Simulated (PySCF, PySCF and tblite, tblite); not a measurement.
# C₅H₁₀Se: telling isomers apart by computed NMR

Can the signals of one isomer of C₅H₁₀Se be assigned among several candidates?

Programs: PySCF 2.14.0 with density-fitted response routines of our own, and tblite 0.8.0. All values are computed, except where a source is named. Atoms count from 0 throughout.

## (1) The molecule as given

16 atoms, charge 0, multiplicity 1; geometry from: UFF geometry. This is the first candidate.

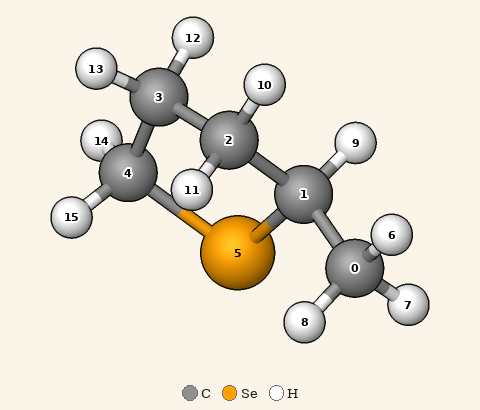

The starting geometry (carbon grey, selenium orange, hydrogen white), atoms numbered.

## (2) GFN2-xTB relaxation, isomer A, conformer 1

The job: settings as JSON, then the geometry in Å.

```
{"job": {"xc": "GFN2-xTB", "basis": "xTB", "kind": "relax"}, "charge": 0, "multiplicity": 1}
C     -2.157800     0.448000     0.120400
C     -0.848900    -0.037100    -0.471100
C      0.048300    -0.699200     0.602200
C      1.470000    -0.669600     0.077700
C      1.772100     0.723800    -0.411400
Se     0.153000     1.436900    -1.239900
H     -2.722900    -0.394900     0.567700
H     -2.783000     0.899300    -0.679700
H     -1.981700     1.218800     0.901700
H     -1.056100    -0.777900    -1.265100
H     -0.293000    -1.741600     0.789400
H     -0.012100    -0.128700     1.555400
H      1.568300    -1.401800    -0.740200
H      2.183000    -0.962800     0.891300
H      2.599500     0.714000    -1.154600
H      2.053600     1.381900     0.444700
```

On the command line:

```console
$ OMP_NUM_THREADS=1 python ens_run.py task.json out
```

One launch serves the whole session.

Log:

```text
step      E/eV     max force
  0    -516.40202    1.312
  1    -516.49046    0.710
  2    -516.51231    0.230
  3    -516.51617    0.163
  4    -516.51858    0.149
  5    -516.52104    0.158
  6    -516.52348    0.158
  7    -516.52512    0.096
  8    -516.52636    0.085
  9    -516.52740    0.081
 10    -516.52826    0.078
 11    -516.52898    0.061
 12    -516.52976    0.088
 13    -516.53079    0.118
 14    -516.53199    0.102
 15    -516.53309    0.087
 16    -516.53391    0.072
 17    -516.53459    0.070
 18    -516.53524    0.070
 19    -516.53583    0.055
 20    -516.53641    0.063
 21    -516.53706    0.075
 22    -516.53773    0.086
 23    -516.53819    0.053
 24    -516.53838    0.025
 25    -516.53838    0.025
 26    -516.53843    0.024
 27    -516.53857    0.020
 28    -516.53861    0.020
 29    -516.53867    0.018
 30    -516.53871    0.016
 31    -516.53875    0.017
 32    -516.53878    0.018
 33    -516.53881    0.015
 34    -516.53885    0.016
 35    -516.53888    0.015
 36    -516.53891    0.012
 37    -516.53893    0.009
 38    -516.53894    0.010
 39    -516.53895    0.009
 40    -516.53896    0.007
 41    -516.53897    0.007
 42    -516.53897    0.005
 43    -516.53898    0.006
 44    -516.53898    0.005
 45    -516.53899    0.004
 46    -516.53899    0.005
 47    -516.53899    0.006
 48    -516.53900    0.007
 49    -516.53900    0.006
 50    -516.53900    0.006
 51    -516.53901    0.005
 52    -516.53901    0.006
 53    -516.53901    0.006
 54    -516.53902    0.003
```

Gain 0.137 eV; displacement 0.07 Å root mean square.

GFN2-xTB relaxation, isomer A, conformer 2:

The job: settings as JSON, then the geometry in Å.

```
{"job": {"xc": "GFN2-xTB", "basis": "xTB", "kind": "relax"}, "charge": 0, "multiplicity": 1}
C      1.827800     0.306700    -0.785000
C      0.875600     0.563000     0.387600
C      0.130300    -0.711100     0.806100
C     -1.159400    -0.789700    -0.025300
C     -1.826500     0.566400     0.002000
Se    -0.435600     1.918700    -0.086400
H      1.252600    -0.038500    -1.675700
H      2.586100    -0.448900    -0.510300
H      2.352400     1.246700    -1.047000
H      1.476900     0.922600     1.262800
H     -0.151300    -0.640600     1.878300
H      0.734400    -1.625200     0.665900
H     -1.845000    -1.564100     0.418400
H     -0.909000    -1.083800    -1.065500
H     -2.399900     0.711100     0.939900
H     -2.517100     0.675800    -0.857300
```

Log:

```text
step      E/eV     max force
  0    -516.38139    1.634
  1    -516.47490    0.711
  2    -516.50047    0.210
  3    -516.50426    0.144
  4    -516.50627    0.136
  5    -516.50852    0.135
  6    -516.51041    0.102
  7    -516.51174    0.094
  8    -516.51280    0.082
  9    -516.51374    0.082
 10    -516.51457    0.067
 11    -516.51545    0.066
 12    -516.51662    0.102
 13    -516.51816    0.132
 14    -516.51974    0.110
 15    -516.52090    0.084
 16    -516.52165    0.073
 17    -516.52233    0.069
 18    -516.52296    0.067
 19    -516.52342    0.046
 20    -516.52379    0.041
 21    -516.52418    0.064
 22    -516.52467    0.080
 23    -516.52515    0.056
 24    -516.52549    0.057
 25    -516.52574    0.048
 26    -516.52599    0.056
 27    -516.52623    0.050
 28    -516.52638    0.027
 29    -516.52638    0.027
 30    -516.52643    0.017
 31    -516.52649    0.017
 32    -516.52651    0.016
 33    -516.52654    0.014
 34    -516.52656    0.010
 35    -516.52657    0.010
 36    -516.52659    0.010
 37    -516.52659    0.007
 38    -516.52660    0.006
 39    -516.52661    0.006
 40    -516.52661    0.010
 41    -516.52662    0.010
 42    -516.52663    0.007
 43    -516.52663    0.007
 44    -516.52664    0.007
 45    -516.52665    0.010
 46    -516.52665    0.009
 47    -516.52666    0.006
 48    -516.52666    0.005
 49    -516.52667    0.005
 50    -516.52667    0.007
 51    -516.52668    0.006
 52    -516.52668    0.004
 53    -516.52668    0.005
 54    -516.52669    0.007
 55    -516.52669    0.009
 56    -516.52669    0.007
 57    -516.52670    0.006
 58    -516.52670    0.004
 59    -516.52671    0.004
```

Gain 0.145 eV; displacement 0.08 Å root mean square.

## (3) Shieldings, isomer A, conformer 1: PBE0/pcSseg-1

The job: settings as JSON, then the geometry in Å.

```
{"job": {"xc": "PBE0", "basis": "pcSseg-1", "kind": "nmr", "pop": true}, "charge": 0, "multiplicity": 1}
C     -2.187825     0.431756     0.114533
C     -0.866515    -0.066052    -0.437241
C      0.055353    -0.665092     0.616685
C      1.469274    -0.697217     0.050607
C      1.813913     0.717921    -0.380456
Se     0.194986     1.418237    -1.272338
H     -2.741281    -0.395666     0.556995
H     -2.793171     0.869705    -0.676984
H     -2.021693     1.187921     0.879369
H     -1.042045    -0.787563    -1.241689
H     -0.286782    -1.665781     0.887580
H      0.037341    -0.041357     1.513788
H      1.500725    -1.366308    -0.812310
H      2.187602    -1.055170     0.790439
H      2.649476     0.763587    -1.077415
H      2.023043     1.360022     0.477025
```

Log:

```text
coarse grid: 57952 points
cycle   1  E = -2597.2671333813  dE = -4.654e-01  |g| = 7.152e-01  |ddm| = 3.617e+00
cycle   2  E = -2597.2694356646  dE = -2.302e-03  |g| = 4.909e-01  |ddm| = 5.972e-01
cycle   3  E = -2597.3002939707  dE = -3.086e-02  |g| = 1.463e-01  |ddm| = 4.234e-01
cycle   4  E = -2597.3051934682  dE = -4.899e-03  |g| = 4.130e-02  |ddm| = 1.912e-01
cycle   5  E = -2597.3056636870  dE = -4.702e-04  |g| = 8.934e-03  |ddm| = 4.764e-02
cycle   6  E = -2597.3056809479  dE = -1.726e-05  |g| = 1.188e-03  |ddm| = 7.176e-03
cycle   7  E = -2597.3056811993  dE = -2.514e-07  |g| = 6.871e-04  |ddm| = 2.024e-03
final grid: 122840 points
cycle   8  E = -2597.3056387559  dE =  1.199e-07  |g| = 1.055e-03  |ddm| = 2.496e-03
cycle   9  E = -2597.3056383319  dE =  4.240e-07  |g| = 1.634e-03  |ddm| = 2.578e-03
cycle  10  E = -2597.3056390578  dE = -7.259e-07  |g| = 5.872e-05  |ddm| = 1.571e-03
cycle  11  E = -2597.3056390586  dE = -7.694e-10  |g| = 8.237e-06  |ddm| = 5.085e-05
converged SCF energy = -2597.3056390586

GIAO shielding tensors (ppm)
atom      isotropic    diamagn.    paramagn.     s11        s22        s33       span
  0 C      162.596     244.823     -82.227    144.354    158.309    185.124     40.770
  1 C      134.116     246.069    -111.954     89.288    151.674    161.385     72.096
  2 C      141.939     247.763    -105.824    114.702    150.487    160.628     45.926
  3 C      149.672     247.443     -97.771    120.670    158.905    169.442     48.772
  4 C      149.716     247.256     -97.539    109.512    164.415    175.222     65.710
  5 Se    1463.411    2998.510   -1535.099   1026.655   1240.164   2123.413   1096.758
  6 H       30.129      28.499       1.631     24.987     27.215     38.186     13.199
  7 H       30.032      28.505       1.527     24.551     27.952     37.593     13.042
  8 H       30.450      29.159       1.291     26.479     29.027     35.844      9.365
  9 H       27.906      31.313      -3.407     23.035     26.152     34.533     11.498
 10 H       29.616      30.791      -1.176     24.733     27.385     36.729     11.995
 11 H       30.448      31.523      -1.075     26.157     29.135     36.052      9.895
 12 H       29.898      30.381      -0.483     25.649     27.129     36.917     11.268
 13 H       29.558      29.239       0.320     23.951     26.711     38.013     14.061
 14 H       28.872      28.999      -0.127     22.777     26.311     37.529     14.752
 15 H       28.512      29.718      -1.206     22.316     26.309     36.910     14.594
```

Run time: 23 s. Hardware: 1 thread of Arm Neoverse V2, shared host.

Key values: HOMO -5.88 eV, LUMO 0.31 eV; dipole 2.00 D.

## (4) Shieldings, isomer A, conformer 2: PBE0/pcSseg-1

The job: settings as JSON, then the geometry in Å.

```
{"job": {"xc": "PBE0", "basis": "pcSseg-1", "kind": "nmr", "pop": false}, "charge": 0, "multiplicity": 1}
C      1.815998     0.276248    -0.794070
C      0.914800     0.536615     0.400685
C      0.104762    -0.682148     0.832328
C     -1.129850    -0.788215    -0.056602
C     -1.857637     0.541377     0.021738
Se    -0.453552     1.932934    -0.034490
H      1.244778    -0.097856    -1.640395
H      2.575910    -0.459782    -0.534135
H      2.314630     1.194328    -1.098846
H      1.509055     0.930579     1.229385
H     -0.214695    -0.560791     1.870034
H      0.718854    -1.581849     0.765013
H     -1.783141    -1.598743     0.271393
H     -0.827406    -0.989679    -1.085808
H     -2.392307     0.651629     0.966770
H     -2.547797     0.704298    -0.804732
```

Log:

```text
coarse grid: 57952 points
cycle   1  E = -2597.2660220504  dE = -4.625e-01  |g| = 7.185e-01  |ddm| = 3.614e+00
cycle   2  E = -2597.2662283681  dE = -2.063e-04  |g| = 5.040e-01  |ddm| = 6.088e-01
cycle   3  E = -2597.2991882998  dE = -3.296e-02  |g| = 1.551e-01  |ddm| = 4.518e-01
cycle   4  E = -2597.3048159345  dE = -5.628e-03  |g| = 4.035e-02  |ddm| = 2.029e-01
cycle   5  E = -2597.3052560870  dE = -4.402e-04  |g| = 9.496e-03  |ddm| = 4.669e-02
cycle   6  E = -2597.3052757724  dE = -1.969e-05  |g| = 1.250e-03  |ddm| = 7.782e-03
cycle   7  E = -2597.3052760456  dE = -2.732e-07  |g| = 6.886e-04  |ddm| = 2.031e-03
final grid: 122840 points
cycle   8  E = -2597.3052226942  dE =  5.608e-08  |g| = 1.038e-03  |ddm| = 3.096e-03
cycle   9  E = -2597.3052222872  dE =  4.070e-07  |g| = 1.604e-03  |ddm| = 2.564e-03
cycle  10  E = -2597.3052229893  dE = -7.021e-07  |g| = 6.192e-05  |ddm| = 1.559e-03
cycle  11  E = -2597.3052229902  dE = -8.831e-10  |g| = 1.104e-05  |ddm| = 5.455e-05
converged SCF energy = -2597.3052229902

GIAO shielding tensors (ppm)
atom      isotropic    diamagn.    paramagn.     s11        s22        s33       span
  0 C      158.808     246.412     -87.605    133.717    154.385    188.320     54.603
  1 C      136.699     245.642    -108.943     98.852    146.868    164.377     65.525
  2 C      144.319     247.258    -102.939    117.643    151.486    163.829     46.186
  3 C      153.921     247.010     -93.088    123.872    163.933    173.959     50.087
  4 C      150.250     246.801     -96.551    110.573    165.486    174.690     64.117
  5 Se    1436.243    2998.396   -1562.153   1076.831   1132.893   2099.005   1022.174
  6 H       30.321      29.708       0.613     26.161     29.596     35.205      9.044
  7 H       30.507      29.136       1.371     25.233     27.029     39.260     14.027
  8 H       30.295      29.109       1.186     25.075     28.453     37.357     12.282
  9 H       28.062      30.888      -2.825     23.379     25.662     35.146     11.768
 10 H       29.934      30.892      -0.958     25.229     27.027     37.546     12.317
 11 H       29.936      30.846      -0.910     24.955     27.520     37.334     12.380
 12 H       29.658      29.280       0.379     23.968     26.794     38.213     14.245
 13 H       29.796      30.422      -0.626     25.646     27.561     36.182     10.537
 14 H       28.760      29.430      -0.670     21.928     26.548     37.804     15.876
 15 H       28.805      28.942      -0.138     22.863     26.239     37.311     14.448
```

It took 21 s on 1 thread of Arm Neoverse V2, shared host.

This run: HOMO -5.90 eV, LUMO 0.37 eV; dipole 1.98 D.

## (5) Averages, isomer A: properties at PBE0/pcSseg-1

The job: settings as JSON, then the geometry in Å.

```
{"job": {"study": "conf", "smiles": "C[C@@H]1CCC[Se]1", "search": {"seed": 6057, "n_embed": 60, "ff_keep": 14, "window": 2.5, "nmax": 6, "temps": [250, 298.15, 350], "t_ref": 298.15, "order": 0.002}, "level": {"nmr": {"xc": "PBE0", "basis": "pcSseg-1"}}, "kind": "conf"}, "charge": 0, "multiplicity": 1}
C     -2.187825     0.431756     0.114533
C     -0.866515    -0.066052    -0.437241
C      0.055353    -0.665092     0.616685
C      1.469274    -0.697217     0.050607
C      1.813913     0.717921    -0.380456
Se     0.194986     1.418237    -1.272338
H     -2.741281    -0.395666     0.556995
H     -2.793171     0.869705    -0.676984
H     -2.021693     1.187921     0.879369
H     -1.042045    -0.787563    -1.241689
H     -0.286782    -1.665781     0.887580
H      0.037341    -0.041357     1.513788
H      1.500725    -1.366308    -0.812310
H      2.187602    -1.055170     0.790439
H      2.649476     0.763587    -1.077415
H      2.023043     1.360022     0.477025
```

Log:

```text
conformer  sym    E(xTB)   E(DFT)   G(298.15 K)  weight  dipole/D
    1     C1      0.000    0.000    0.000   0.5761    2.000
    2     C1      0.284    0.087    0.182   0.4239    1.981

mean shielding (ppm) by class
class atoms           250 K   298.15 K      350 K
  0 C  0            161.033     160.99    160.957
  1 C  1            135.182    135.211    135.233
  2 C  2            142.921    142.948    142.969
  3 C  3            151.426    151.473     151.51
  4 C  4            149.936    149.942    149.947
  5 Se 5             1452.2   1451.895    1451.66
  6 H  6,7,8         30.274     30.276     30.278
  7 H  9             27.971     27.973     27.974
  8 H  10            29.747      29.75     29.753
  9 H  11            30.237     30.231     30.227
 10 H  12            29.799     29.797     29.795
 11 H  13            29.657     29.659     29.661
 12 H  14            28.826     28.825     28.824
 13 H  15            28.633     28.636     28.638
```

The search (ETKDG and KDG, UFF, GFN2-xTB) embedded 60 structures, kept 2 distinct ones after the force field and 2 after xTB; 2 were carried on (window 2.5 kcal/mol at the search's own energies). Energies: PBE0/pcSseg-1 with D3(BJ).

Conformer by conformer (298 K):

```csv
no.,group,mirror pair,ΔE xTB,ΔE DFT,ΔG,weight (%),μ (D),"A, B, C (GHz)"
1,C1,no,0.00,0.00,0.00,57.6,2.00,"2.80, 2.56, 1.45"
2,C1,no,0.28,0.09,0.18,42.4,1.98,"3.04, 2.36, 1.55"
```

Energies in kcal/mol. ΔG holds xTB vibrations and rotation, symmetry numbers and mirror pairs.

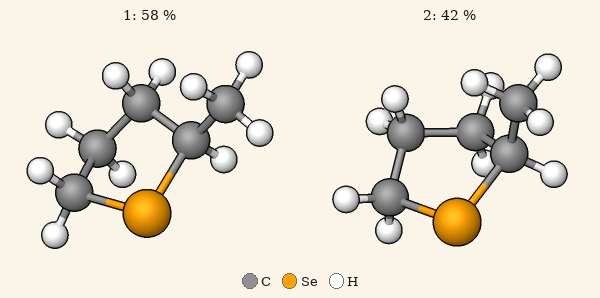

The conformers with their weights.

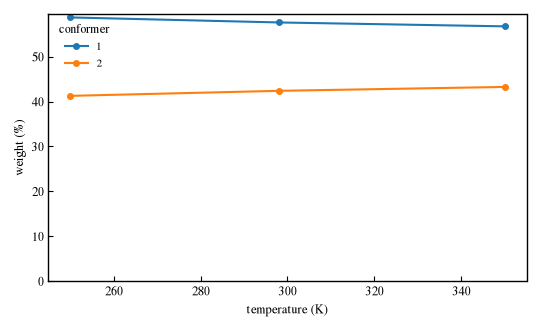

Weights against temperature.

Other ways of weighting, at the same temperature:

```csv
scheme,1,2,mean μ (D)
DFT free energy,58,42,1.99
"DFT energy, symmetry counted",54,46,1.99
DFT energy alone,54,46,1.99
"xTB energy, symmetry counted",62,38,1.99
xTB free energy,65,35,1.99
lowest conformer only,100,0,2.00
equal weights,50,50,1.99
```

Shifts against references run at the same level (⁷⁷Se Me2Se 1758, ¹³C TMS 186.9, ¹H TMS 31.72 ppm of shielding), by class of atoms, at 298 K:

```csv
atoms,environment,no. 1,no. 2,average
C1,sp3 CH bonded to Se,52.8,50.2,51.7
C2,sp3 CH2 in a ring,45.0,42.6,44.0
C4,sp3 CH2 bonded to Se,37.2,36.7,37.0
C3,sp3 CH2 in a ring,37.3,33.0,35.5
C0,methyl carbon,24.3,28.1,25.9
H9,hydrogen on an sp3 CH bonded to Se,3.81,3.65,3.74
H15,hydrogen on an sp3 CH2 bonded to Se,3.20,2.91,3.08
H14,hydrogen on an sp3 CH2 bonded to Se,2.84,2.96,2.89
H13,hydrogen on an sp3 CH2 in a ring,2.16,1.92,2.06
H10,hydrogen on an sp3 CH2 in a ring,2.10,1.78,1.97
H12,hydrogen on an sp3 CH2 in a ring,1.82,2.06,1.92
H11,hydrogen on an sp3 CH2 in a ring,1.27,1.78,1.49
"H6, H7, H8",hydrogen on a methyl carbon,1.51,1.34,1.44
Se5,"selenium bonded to 2 C, in a 5-membered ring",295,322,306
```

Effective distances for nuclear Overhauser effects, ⟨r⁻⁶⟩^(−1/6) over all pairs of two classes (Å): H10···H11 1.77; H12···H13 1.77; H14···H15 1.78; H9···H10 2.40; H12···H14 2.43; H13···H15 2.44; H10···H12 2.48; H11···H13 2.48.

## (6) GFN2-xTB relaxation, isomer B, conformer 1

The job: settings as JSON, then the geometry in Å.

```
{"job": {"xc": "GFN2-xTB", "basis": "xTB", "kind": "relax"}, "charge": 0, "multiplicity": 1}
C      1.797800    -0.418100    -0.461000
C      0.487400    -0.102100     0.283700
C     -0.711000    -0.737200    -0.387400
C     -1.971300    -0.190400     0.281600
Se    -1.647600     1.655300     0.788300
C      0.236400     1.395100     0.391700
H      2.651800     0.054700     0.058700
H      1.751600    -0.020500    -1.495500
H      1.959400    -1.516300    -0.495100
H      0.570800    -0.524900     1.327100
H     -0.688700    -1.844000    -0.317400
H     -0.744900    -0.451500    -1.464700
H     -2.180100    -0.776200     1.225500
H     -2.843000    -0.270700    -0.390200
H      0.464200     1.910000    -0.567400
H      0.859500     1.845800     1.210700
```

Log:

```text
step      E/eV     max force
  0    -516.43017    1.484
  1    -516.53280    0.540
  2    -516.55463    0.276
  3    -516.55923    0.134
  4    -516.56139    0.100
  5    -516.56258    0.085
  6    -516.56408    0.088
  7    -516.56523    0.085
  8    -516.56615    0.069
  9    -516.56676    0.068
 10    -516.56724    0.065
 11    -516.56770    0.056
 12    -516.56827    0.080
 13    -516.56901    0.074
 14    -516.56982    0.070
 15    -516.57047    0.054
 16    -516.57092    0.070
 17    -516.57134    0.079
 18    -516.57178    0.059
 19    -516.57220    0.055
 20    -516.57254    0.051
 21    -516.57287    0.062
 22    -516.57331    0.076
 23    -516.57385    0.081
 24    -516.57434    0.063
 25    -516.57467    0.040
 26    -516.57492    0.041
 27    -516.57519    0.048
 28    -516.57549    0.051
 29    -516.57573    0.034
 30    -516.57573    0.034
 31    -516.57582    0.028
 32    -516.57601    0.021
 33    -516.57604    0.018
 34    -516.57611    0.013
 35    -516.57614    0.013
 36    -516.57618    0.014
 37    -516.57620    0.011
 38    -516.57622    0.009
 39    -516.57623    0.008
 40    -516.57624    0.007
 41    -516.57624    0.008
 42    -516.57625    0.007
 43    -516.57626    0.005
 44    -516.57626    0.005
 45    -516.57627    0.006
 46    -516.57627    0.005
 47    -516.57628    0.005
 48    -516.57628    0.005
 49    -516.57628    0.004
 50    -516.57629    0.005
 51    -516.57629    0.005
 52    -516.57630    0.005
 53    -516.57630    0.005
 54    -516.57630    0.004
```

The energy fell by 0.146 eV, and the atoms moved 0.07 Å (root mean square).

**GFN2-xTB relaxation, isomer B, conformer 2**

The job: settings as JSON, then the geometry in Å.

```
{"job": {"xc": "GFN2-xTB", "basis": "xTB", "kind": "relax"}, "charge": 0, "multiplicity": 1}
C      1.300600    -0.856700    -0.652900
C      0.620500    -0.039700     0.461100
C     -0.795600    -0.523800     0.741200
C     -1.726300     0.034600    -0.353600
Se    -1.070400     1.775400    -0.875000
C      0.556500     1.443200     0.122800
H      0.756300    -0.719200    -1.619400
H      1.308400    -1.928600    -0.386500
H      2.349000    -0.525900    -0.783200
H      1.227300    -0.181000     1.398300
H     -1.138900    -0.126000     1.721800
H     -0.868200    -1.632800     0.781000
H     -2.771600     0.109900     0.042800
H     -1.710400    -0.645400    -1.232100
H      1.446300     1.783900    -0.452000
H      0.508900     2.040900     1.074100
```

Log:

```text
step      E/eV     max force
  0    -516.39898    1.436
  1    -516.50572    0.609
  2    -516.53111    0.282
  3    -516.53531    0.121
  4    -516.53742    0.087
  5    -516.53860    0.090
  6    -516.53995    0.085
  7    -516.54088    0.079
  8    -516.54168    0.071
  9    -516.54233    0.063
 10    -516.54297    0.067
 11    -516.54371    0.079
 12    -516.54471    0.111
 13    -516.54611    0.107
 14    -516.54775    0.111
 15    -516.54918    0.091
 16    -516.55024    0.090
 17    -516.55119    0.112
 18    -516.55217    0.088
 19    -516.55295    0.066
 20    -516.55345    0.053
 21    -516.55384    0.054
 22    -516.55429    0.062
 23    -516.55480    0.062
 24    -516.55519    0.040
 25    -516.55540    0.037
 26    -516.55540    0.037
 27    -516.55548    0.033
 28    -516.55577    0.024
 29    -516.55582    0.025
 30    -516.55600    0.028
 31    -516.55608    0.027
 32    -516.55620    0.022
 33    -516.55629    0.020
 34    -516.55638    0.023
 35    -516.55645    0.023
 36    -516.55652    0.023
 37    -516.55657    0.016
 38    -516.55661    0.014
 39    -516.55664    0.013
 40    -516.55667    0.015
 41    -516.55669    0.015
 42    -516.55671    0.015
 43    -516.55674    0.012
 44    -516.55676    0.015
 45    -516.55679    0.017
 46    -516.55682    0.014
 47    -516.55686    0.015
 48    -516.55690    0.018
 49    -516.55696    0.022
 50    -516.55701    0.025
 51    -516.55705    0.018
 52    -516.55708    0.014
 53    -516.55710    0.011
 54    -516.55712    0.014
 55    -516.55713    0.013
 56    -516.55714    0.007
 57    -516.55715    0.009
 58    -516.55715    0.006
 59    -516.55715    0.005
 60    -516.55716    0.004
```

The energy fell by 0.158 eV, and the atoms moved 0.10 Å (root mean square).

(Continued in part 2 of 3.)
